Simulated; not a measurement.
# Ir(111) with 4 layers of random Ir-Pd, 2x2: scattering by chemical disorder

Wanted: resistance against the alloy's length, first Ir(111) with 4 layers of random Ir-Pd, 2x2.

Calculated with an electronic-structure code; plane-wave DFT, PBE, PAW files; ballistic transport by layer matching (Landauer), zero bias; PAW set soft_1.

## Step 1: The structure

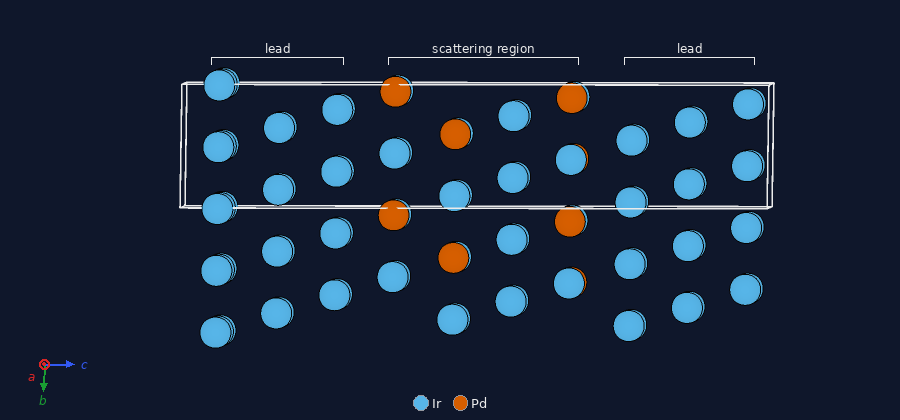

The cell as given, from the side, with the c axis across the page (iridium blue, palladium orange). 1×2×1 cells are drawn. Some periodic images of atoms are drawn too.

The cell holds 40 atoms: 36 Ir and 4 Pd. Its edges and angles: a = 5.430 Å, b = 5.430 Å, c = 22.222 Å, α = 93.5°, β = 86.5°, γ = 120.0°. It derives from Ir. Regions: lead, 24 atoms (24 Ir); scattering region, 16 atoms (4 Pd and 12 Ir). The structure is stacked along c, and the current runs across the ab planes.

## Step 2: With 4 alloy layers

In 4 layers a share of 0.25 of the sites is given to Pd at random. The layers about the cell's end stay perfect and serve as the lead. Disorder leaves little or no symmetry, which makes such runs dear. Energies from -0.05 to 0.05 eV in steps of 0.05 eV are too few for the program's thermal sum, so it prints no conductance; for a metal the transmission near the Fermi level serves, at a fraction of the cost.

The input, input.yaml:

```yaml
crystal:
  lattice:
    - [5.4297315514, 0.0, 0.0]
    - [-2.7148657757, 4.7022854592, 0.0]
    - [1.3574328878, -0.7837142432, 22.1667862353]
  atoms:
    - { symbol: Ir, position: [0.9916666667, 0.0083333333, 0.05] }
    - { symbol: Ir, position: [0.9916666667, 0.5083333333, 0.05] }
    - { symbol: Ir, position: [0.4916666667, 0.0083333333, 0.05] }
    - { symbol: Ir, position: [0.4916666667, 0.5083333333, 0.05] }
    - { symbol: Ir, position: [0.1416666667, 0.3583333333, 0.15] }
    - { symbol: Ir, position: [0.1416666667, 0.8583333333, 0.15] }
    - { symbol: Ir, position: [0.6416666667, 0.3583333333, 0.15] }
    - { symbol: Ir, position: [0.6416666667, 0.8583333333, 0.15] }
    - { symbol: Ir, position: [0.2916666667, 0.2083333333, 0.25] }
    - { symbol: Ir, position: [0.2916666667, 0.7083333333, 0.25] }
    - { symbol: Ir, position: [0.7916666667, 0.2083333333, 0.25] }
    - { symbol: Ir, position: [0.7916666667, 0.7083333333, 0.25] }
    - { symbol: Pd, position: [0.9416666667, 0.0583333333, 0.35] }
    - { symbol: Ir, position: [0.9416666667, 0.5583333333, 0.35] }
    - { symbol: Ir, position: [0.4416666667, 0.0583333333, 0.35] }
    - { symbol: Ir, position: [0.4416666667, 0.5583333333, 0.35] }
    - { symbol: Ir, position: [0.0916666667, 0.4083333333, 0.45] }
    - { symbol: Ir, position: [0.0916666667, 0.9083333333, 0.45] }
    - { symbol: Pd, position: [0.5916666667, 0.4083333333, 0.45] }
    - { symbol: Ir, position: [0.5916666667, 0.9083333333, 0.45] }
    - { symbol: Ir, position: [0.2416666667, 0.2583333333, 0.55] }
    - { symbol: Ir, position: [0.2416666667, 0.7583333333, 0.55] }
    - { symbol: Ir, position: [0.7416666667, 0.2583333333, 0.55] }
    - { symbol: Ir, position: [0.7416666667, 0.7583333333, 0.55] }
    - { symbol: Pd, position: [0.8916666667, 0.1083333333, 0.65] }
    - { symbol: Ir, position: [0.8916666667, 0.6083333333, 0.65] }
    - { symbol: Ir, position: [0.3916666667, 0.1083333333, 0.65] }
    - { symbol: Pd, position: [0.3916666667, 0.6083333333, 0.65] }
    - { symbol: Ir, position: [0.0416666667, 0.4583333333, 0.75] }
    - { symbol: Ir, position: [0.0416666667, 0.9583333333, 0.75] }
    - { symbol: Ir, position: [0.5416666667, 0.4583333333, 0.75] }
    - { symbol: Ir, position: [0.5416666667, 0.9583333333, 0.75] }
    - { symbol: Ir, position: [0.1916666667, 0.3083333333, 0.85] }
    - { symbol: Ir, position: [0.1916666667, 0.8083333333, 0.85] }
    - { symbol: Ir, position: [0.6916666667, 0.3083333333, 0.85] }
    - { symbol: Ir, position: [0.6916666667, 0.8083333333, 0.85] }
    - { symbol: Ir, position: [0.8416666667, 0.1583333333, 0.95] }
    - { symbol: Ir, position: [0.8416666667, 0.6583333333, 0.95] }
    - { symbol: Ir, position: [0.3416666667, 0.1583333333, 0.95] }
    - { symbol: Ir, position: [0.3416666667, 0.6583333333, 0.95] }
kpoints:
  mp_grid: { grid: [5, 5, 1] }
hamiltonian:
  xc: pbe
  pseudopotentials: { kind: paw, paw: { folder: soft_1 } }
scf:
  occupations: { method: fermi_dirac, width: 0.1 }
output:
  transmission:
    leads: [[0, 4]]
    kmesh: [10, 10]
    e_range: [-0.05, 0.05]
    de: 0.05
  write_potential: true
  write_density: true
  volumetric_format: npy
```

On the command line:

```sh
$ dft run input.yaml --threads 4 --pin off --max-ram 15360MiB --backend cpu --events-out ev --progress --plain --runs-dir out
```

Numbers of over 12 decimals in the logs are rounded to 6 here.

What it wrote:

```text
Engine: dft, aarch64-unknown-linux-gnu
Pseudopotentials: kind: paw
Pseudopotential: Ir, paw, valence charge 17, recommended cutoff 420 eV (normal), soft_1/Ir.paw
Pseudopotential: Pd, paw, valence charge 18, recommended cutoff 420 eV (normal), soft_1/Pd.paw
Functional definition: PBE
  parameter kappa = 0.804
  parameter beta = 0.066725
  exchange = pbe_x(kappa = kappa, mu = beta*pi^2/3)
  correlation = pbe_c(beta = beta)
Crystal: 40 atoms, lattice volume = 565.966 Å³
Basis set: ecut = 420 eV, 11009 PW (Γ)
Bands: 411, of which v1, the nominal top of the filled ones, is band 342 counted from 1 (341 counted from 0)
Symmetry: 2 space group operations
Space group: Cm (ITA 8), of the structure as read, at distance tolerance 8.3e-5 Å
k-points: 9 of 25 (time reversal used)
Non-local potential: Ir, projectors of the file, l = 0: 3, l = 1: 2, l = 2: 2, l = 3: 1
Non-local potential: Pd, projectors of the file, l = 0: 2, l = 1: 2, l = 2: 2, l = 3: 1
PAW form: soft (Blöchl's): semilocal exchange-correlation on the pseudo side does not see the compensation charge
PAW one-centre angular grid: Ir, 590 points (default); XC on 64 Gauss nodes
PAW one-centre angular grid: Pd, 590 points (default); XC on 64 Gauss nodes
Initial density: superposition of atomic densities (chi_scale 0.1, normalization cell)
Initial wavefunctions: pseudopotential atomic-orbital guess
Functional: x = pbe(κ = 0.804, μ = 0.219515), c = pbe(β = 0.066725)
SCF iter   1: F=—  HF=-457664.096985 eV  |F-HF|=—  |Δ(HF+E_count)|=         —  Δρ=2.63e-1  dr2=1.98e3  ethr=3.10e-3  ⟨swp⟩=5.0  Hψ=11619  notcnv=0  defer=27
preconditioner: auto → Kerker (q_TF=auto, 2.816 Å⁻¹)  [metal: Δε(μ)=0.011 eV  Ē_g=7.391 eV  σ=0.100 eV  W_gap=0.03  n_scr=228 (ndim 8)  ℏωp=29.8 eV  f_vac=0.000  D(μ)=45.23/eV (n_scr^D=540)]
SCF iter   2: F=—  HF=-457627.986488 eV  |F-HF|=—  |Δ(HF+E_count)|=    3.61e1  Δρ=1.16e-1  dr2=3.86e2  ethr=3.10e-3  ⟨swp⟩=2.1  Hψ=7446  notcnv=0  defer=188
SCF iter   3: F=—  HF=-457617.406387 eV  |F-HF|=—  |Δ(HF+E_count)|=    1.06e1  Δρ=2.51e-2  dr2=1.78e1  ethr=3.10e-3  ⟨swp⟩=2.9  Hψ=5697  notcnv=0  defer=192
SCF iter   4: F=—  HF=-457616.229431 eV  |F-HF|=—  |Δ(HF+E_count)|=    1.18e0  Δρ=1.05e-2  dr2=4.69e0  ethr=2.60e-3  ⟨swp⟩=1.6  Hψ=4115  notcnv=0  defer=195
SCF iter   5: F=—  HF=-457615.997799 eV  |F-HF|=—  |Δ(HF+E_count)|=   2.32e-1  Δρ=4.65e-3  dr2=7.21e-1  ethr=6.86e-4  ⟨swp⟩=1.1  Hψ=3577  notcnv=0  defer=208
SCF iter   6: F=—  HF=-457615.960668 eV  |F-HF|=—  |Δ(HF+E_count)|=   3.71e-2  Δρ=1.76e-3  dr2=8.54e-2  ethr=1.05e-4  ⟨swp⟩=1.0  Hψ=3490  notcnv=0  defer=208
SCF iter   7: F=—  HF=-457615.955019 eV  |F-HF|=—  |Δ(HF+E_count)|=   5.65e-3  Δρ=4.77e-4  dr2=7.18e-3  ethr=1.25e-5  ⟨swp⟩=1.7  Hψ=3694  notcnv=0  defer=208
SCF iter   8: F=—  HF=-457615.954904 eV  |F-HF|=—  |Δ(HF+E_count)|=   1.15e-4  Δρ=1.64e-4  dr2=9.63e-4  ethr=1.05e-6  ⟨swp⟩=1.3  Hψ=3493  notcnv=0  defer=208
SCF iter   9: F=—  HF=-457615.954881 eV  |F-HF|=—  |Δ(HF+E_count)|=   2.37e-5  Δρ=5.94e-5  dr2=1.20e-4  ethr=1.41e-7  ⟨swp⟩=1.1  Hψ=3491  notcnv=0  defer=208
SCF iter  10: F=—  HF=-457615.954889 eV  |F-HF|=—  |Δ(HF+E_count)|=   8.47e-6  Δρ=1.03e-5  dr2=3.60e-6  ethr=1.76e-8  ⟨swp⟩=1.8  Hψ=3707  notcnv=0  defer=208
SCF iter  11: F=—  HF=-457615.955605 eV  |F-HF|=—  |Δ(HF+E_count)|=   7.16e-4  Δρ=3.75e-6  dr2=3.01e-7  ethr=5.27e-10  ⟨swp⟩=2.0  Hψ=4584  notcnv=0  defer=209
SCF iter  12: F=-457615.955605 eV  HF=-457615.955605 eV  |F-HF|=2.44e-8  |Δ(HF+E_count)|=   1.04e-8  Δρ=1.00e-6  dr2=2.65e-8  ethr=1.46e-11  ⟨swp⟩=9.0  Hψ=9711  notcnv=0
SCF 1 converged in 12 iterations: F = -457615.955605 eV  dr2 = 2.65e-8
  greatest PAW one-centre occupation: 1.000 electrons in one spin orbital (limit 2), on the Ir atom at site 21 (counted from 0), in its partial waves of l = 0
transmission: 124 of 1240 steps passed
transmission: 248 of 1240 steps passed
[...]
transmission: 1240 of 1240 steps passed
SCF converged after 12 iterations
Free energy (F): -457615.955605 eV
Harris-Foulkes:  -457615.955605 eV  (|F-HF|=2.44e-8)
Internal energy: -457614.597662 eV  (E = F + TS)
E sigma→0 (E₀):  -457615.276634 eV
Entropy (-TS):   -1.357943 eV (-33.949 meV/atom)
Fermi energy:    25.320567 eV
--- Per-component energies (eV) ---
  E_band       = -3463.456388
  E_kinetic    = 21252.727778
  E_local      = -46716.979664  (includes V_loc(G=0)·N_el)
  E_nonlocal   = 8317.385177
  E_hartree    = 17721.339857
  E_xc         = -8856.754931
  E_vxc        = -9960.954076  (∫ρ·V_xc dr)
  E_paw        = -348786.149098  (= ΣΔE_a)
  E_vpaw       = -11798.326633  (= ΣTr[D̂ρ^β])
  E_aug_tail   = 0.013170  (compensation charges beyond the density's cutoff)
  E_ewald      = -100546.179951
  E_smearing   = -1.357943  (= −TS)
  E_closure    = -0.000000  (closes the sum)
  Σ components = -457615.955605   (vs F -457615.955605, Δ=0.00e0)
--- Band table (eV; the first three rows and the last of 9) ---
  k-point 0: bands = [... 338 lower, 25.9241, 25.9595, 26.0045, 26.0498, 26.0886, 26.1321, 26.2012, 26.2031, ... 65 higher]
  k-point 1: bands = [... 338 lower, 25.5591, 25.5858, 25.6150, 25.6364, 25.6713, 25.6916, 25.7150, 25.7640, ... 65 higher]
  k-point 2: bands = [... 338 lower, 24.6906, 24.7609, 24.8161, 24.8390, 24.9379, 24.9660, 25.0341, 25.2013, ... 65 higher]
  k-point 8: bands = [... 338 lower, 24.6325, 24.6946, 24.7289, 24.8381, 24.8727, 24.9636, 25.0670, 25.1361, ... 65 higher]
--- Transmission ---
  basis      : 223 plane waves across, 40 finite elements along
  points     : 31, standing for a mesh of 10 x 10
  energies   : 3 from -0.050000 to 0.050000 eV about the Fermi level, 0.050000 eV apart; the leads are filled to 0.000000 eV, and channels, transmission and decay are at 0.000000 eV
  crystal 0  : Ir4, at the sites [0, 4], period 2.2167 Å, over 13.30 Å; its Hamiltonian steps by up to 29.1 meV: too much for a lead, lay more layers or, if its atoms are ordered, name the step of that order
    offset         : up to 0.0000 Å between an atom of the period and one for which it stands
    channels       : 5.780000e0 a spin
    conductance    : none, the energies end too early or step too widely for 300 K: set another output.transmission.e_range or a lower de, or, where they end at an eighth of basis.ecutwfc, a higher one
  junction   : crystal 0 to crystal 0, 0.70 to 20.65 Å
    transmission   : 3.964137e0 a spin
    conductance    : none, the energies end too early or step too widely for 300 K: set another output.transmission.e_range or a lower de, or, where they end at an eighth of basis.ecutwfc, a higher one
```

Wall time 5.5 min (4 threads of Arm Neoverse V1, shared host); peak memory 4.7 GiB; 21 min of CPU time.

This step gave:

| Property | Result |
| --- | --- |
| free energy | -457615.9556 eV |
| energy at zero smearing | -457615.2766 eV |
| Fermi energy | 25.32 eV |
| cell area | 25.53 Å² |
| transmission per spin nearest the Fermi level | 3.964 |
| open channels per spin nearest the Fermi level | 5.78 |
| step of the lead's potential | 29.1 meV |

Per spin. Transmission, zone mean against energy, zero at the Fermi level:

| energy (eV) | transmission, zone mean |
| --- | --- |
| -0.0500 | 4.12 |
| 0.0000 | 3.96 |
| 0.0500 | 4.00 |

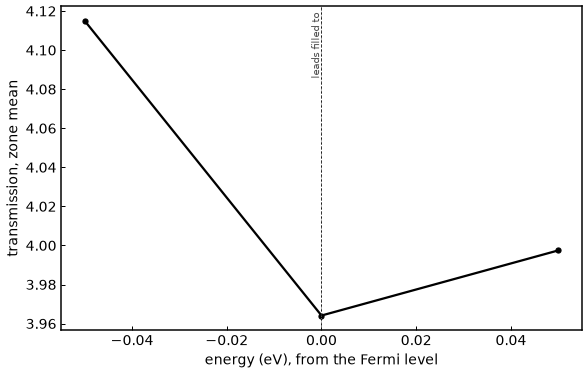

Transmission, zone mean, plotted against energy.

Per spin. Open channels, zone mean, lead against energy, zero at the Fermi level:

| energy (eV) | open channels, zone mean, lead |
| --- | --- |
| -0.0500 | 5.9 |
| 0.0000 | 5.78 |
| 0.0500 | 6.26 |

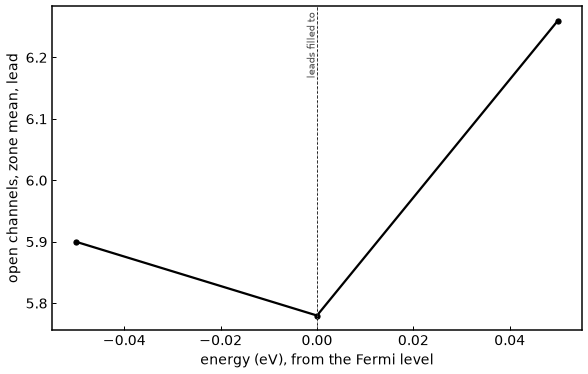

Open channels, zone mean, lead, plotted against energy.

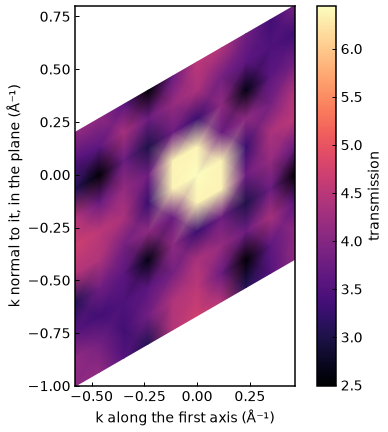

Transmission over k1 and k2. At 0.0000 eV from the Fermi level.

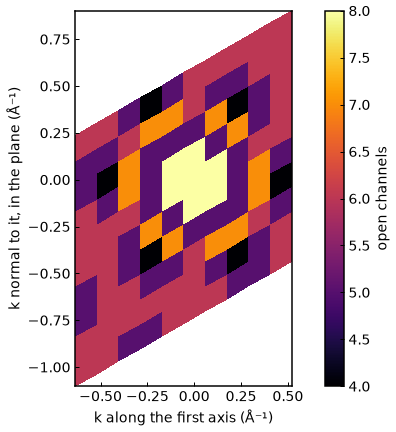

Open channels over k1 and k2. At 0.0000 eV from the Fermi level.

Over the solved energies the transmission per spin lies between 3.96 and 4.12, out of 5.98 channels of the lead on average (up to 6.26). The log calls the step of a lead's potential too much.

(Continued in part 2 of 2.)

[Logs are printed without paths, hosts, clocks, repeated set-up lines and the standing remarks that a program may print on its own settings, such as how far it seeks lower states.]

[Hosts, paths, dates, database ids (printed as entryN), source tags and the programs' standing remarks are cut or masked in the printed files.]
